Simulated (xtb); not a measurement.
# C2H4F− (SMILES C[CH-]F): GFN1-xTB

What is the vertical singlet–triplet gap of C2H4F− at GFN1-xTB? 

The calculation is run with xtb 6.7.1.

## Step 1: The system as given

C2H4F−: 7 atoms, total charge -1, spin state singlet. As SMILES, `C[CH-]F`. Geometry: relaxed at GFN2-xTB.

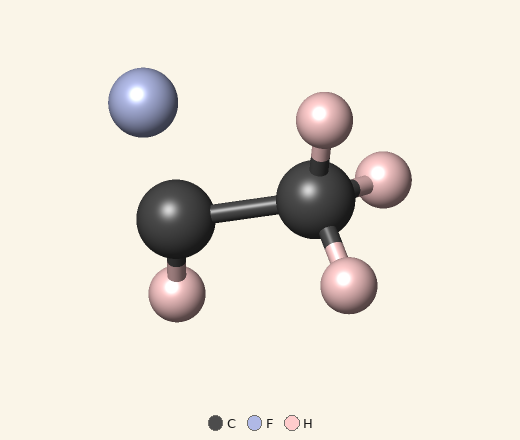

Viewed from a chosen angle; carbon dark grey, fluorine light blue, hydrogen pink.

## Step 2: Energy and gradient at GFN1-xTB

geom.xyz reads:

```xyz
7

C     -0.493040     0.360290    -0.091850
C      0.969020    -0.047280     0.128740
F      0.898020    -1.118910     1.193240
H     -1.211500    -0.457090    -0.321760
H     -0.527430     1.067250    -0.930470
H     -0.880610     0.878910     0.794150
H      1.245550    -0.683170    -0.772050
```

Started as:

```bash
$ xtb geom.xyz --grad -c -1 --uhf 0 --gfn1 --parallel 1 > geom.out
```

The program printed:

```text
* xtb version 6.7.1
[...]
[WARNING] Please study the warnings concerning your input carefully
-1- prog_main_parseArguments: The use of '--gfn1' is discouraged, please use '--gfn 1' next time
########################################################################
[...]
          :  # basis functions                  20          :
[...]
          :  # electrons                        20          :
[...]
          :  Hamiltonian                  GFN1-xTB          :
[...]
          :  net charge                         -1          :
          :  unpaired electrons                  0          :
[...]
   *** convergence criteria satisfied after 9 iterations ***
[...]
         ::                     SUMMARY                     ::
         :::::::::::::::::::::::::::::::::::::::::::::::::::::
         :: total energy             -11.656116872243 Eh    ::
         :: gradient norm              0.021194657415 Eh/a0 ::
         :: HOMO-LUMO gap              4.701401126293 eV    ::
         ::.................................................::
         :: SCC energy               -11.725645202840 Eh    ::
         :: -> electrostatic           0.166333687096 Eh    ::
         :: repulsion energy           0.070707479181 Eh    ::
         :: dispersion energy         -0.001179148585 Eh    ::
         :: halogen bond corr.         0.000000000000 Eh    ::
         :: add. restraining           0.000000000000 Eh    ::
         :: total charge              -1.000000000000 e     ::
         :::::::::::::::::::::::::::::::::::::::::::::::::::::
[...]
        10        2.0000           -0.0766051              -2.0845 (HOMO)
        11                          0.0961682               2.6169 (LUMO)
[...]
     #   Z sym  total        # sym  WBO       # sym  WBO       # sym  WBO
 ---------------------------------------------------------------------------
     1   6 C    3.964 --     2 C    1.012     6 H    0.986     5 H    0.984
                             4 H    0.973
     2   6 C    2.885 --     7 H    1.015     1 C    1.012     3 F    0.776
     3   9 F    0.832 --     2 C    0.776
     4   1 H    1.014 --     1 C    0.973
     5   1 H    1.040 --     1 C    0.984
     6   1 H    1.049 --     1 C    0.986
     7   1 H    1.050 --     2 C    1.015
 ---------------------------------------------------------------------------
[...]
          | TOTAL ENERGY              -11.656116872243 Eh   |
          | GRADIENT NORM               0.021194657415 Eh/α |
          | HOMO-LUMO GAP               4.701401126293 eV   |
           -------------------------------------------------
[...]
```

Standard error:

```text
normal termination of xtb
```

Wall time 0.025 s (1 thread of Intel Xeon 6975P-C (Granite Rapids), shared host).

## Step 3: The triplet, same level

xtb.inp reads:

```
$chrg -1
$spin 2
$end
```

geom.xyz reads:

```xyz
7

C     -0.49304000     0.36029000    -0.09185000
C      0.96902000    -0.04728000     0.12874000
F      0.89802000    -1.11891000     1.19324000
H     -1.21150000    -0.45709000    -0.32176000
H     -0.52743000     1.06725000    -0.93047000
H     -0.88061000     0.87891000     0.79415000
H      1.24555000    -0.68317000    -0.77205000
```

Started as:

```bash
$ xtb geom.xyz --gfn1 --grad --input xtb.inp --parallel 1 | tee run.log
```

The program printed:

```text
* xtb version 6.7.1
[...]
[WARNING] Please study the warnings concerning your input carefully
-1- prog_main_parseArguments: The use of '--gfn1' is discouraged, please use '--gfn 1' next time
########################################################################
[...]
          :  # basis functions                  20          :
[...]
          :  # electrons                        20          :
[...]
          :  Hamiltonian                  GFN1-xTB          :
[...]
          :  net charge                         -1          :
          :  unpaired electrons                  2          :
[...]
   *** convergence criteria satisfied after 18 iterations ***
[...]
         ::                     SUMMARY                     ::
         :::::::::::::::::::::::::::::::::::::::::::::::::::::
         :: total energy             -11.431436742814 Eh    ::
         :: gradient norm              0.201297773417 Eh/a0 ::
         :: HOMO-LUMO gap              0.067634551346 eV    ::
         ::.................................................::
         :: SCC energy               -11.500965073411 Eh    ::
         :: -> electrostatic           0.152348817835 Eh    ::
         :: repulsion energy           0.070707479181 Eh    ::
         :: dispersion energy         -0.001179148585 Eh    ::
         :: halogen bond corr.         0.000000000000 Eh    ::
         :: add. restraining           0.000000000000 Eh    ::
         :: total charge              -1.000000000001 e     ::
         :::::::::::::::::::::::::::::::::::::::::::::::::::::
[...]
        11        0.7872            0.1209502               3.2912 (HOMO)
        12        0.2128            0.1234358               3.3589 (LUMO)
[...]
     #   Z sym  total        # sym  WBO       # sym  WBO       # sym  WBO
 ---------------------------------------------------------------------------
     1   6 C    3.954 --     2 C    1.070     5 H    0.980     6 H    0.960
                             4 H    0.923
     2   6 C    2.933 --     1 C    1.070     7 H    1.014     3 F    0.682
     3   9 F    0.794 --     2 C    0.682
     4   1 H    1.121 --     1 C    0.923
     5   1 H    1.214 --     1 C    0.980
     6   1 H    1.111 --     1 C    0.960
     7   1 H    1.068 --     2 C    1.014
 ---------------------------------------------------------------------------
[...]
          | TOTAL ENERGY              -11.431436742814 Eh   |
          | GRADIENT NORM               0.201297773417 Eh/α |
          | HOMO-LUMO GAP               0.067634551346 eV   |
           -------------------------------------------------
[...]
```

Standard error:

```text
normal termination of xtb
```

Wall time 0.025 s (1 thread of Intel Xeon 6975P-C (Granite Rapids), shared host).

## Step 4: Results

Level: GFN1-xTB.

```
                                        quantity         value
                           singlet: total energy  -11.65612 Eh
                            singlet: HOMO energy      -2.08 eV
                            singlet: LUMO energy       2.62 eV
                          singlet: HOMO–LUMO gap       4.70 eV
                      singlet: dispersion energy  -3.10 kJ/mol
               singlet: largest force on an atom    0.771 eV/Å
                           triplet: total energy  -11.43144 Eh
            triplet: HOMO energy (partly filled)       3.29 eV
                            triplet: LUMO energy       3.36 eV
                      triplet: dispersion energy  -3.10 kJ/mol
               triplet: largest force on an atom    7.413 eV/Å
vertical energy of the triplet above the singlet      6.114 eV
```

**Reading.** The method runs without spin polarisation, so open shells lack the exchange term that lowers high spin: such gaps come out too high and can have the wrong sign. The largest force (singlet) is 0.77 eV/Å: the shape isn't a stationary point for this species at this level. At this shape the triplet lies 6.11 eV (141 kcal/mol) above the singlet. For an anion a state so high probably lies above electron detachment. Mulliken charges (singlet) run from -0.45 on F3 to -0.05 on H4. The HOMO (triplet) lies at positive energy, 3.29 eV: the electron is unbound at this level or held by a compact basis; values depend on the basis.
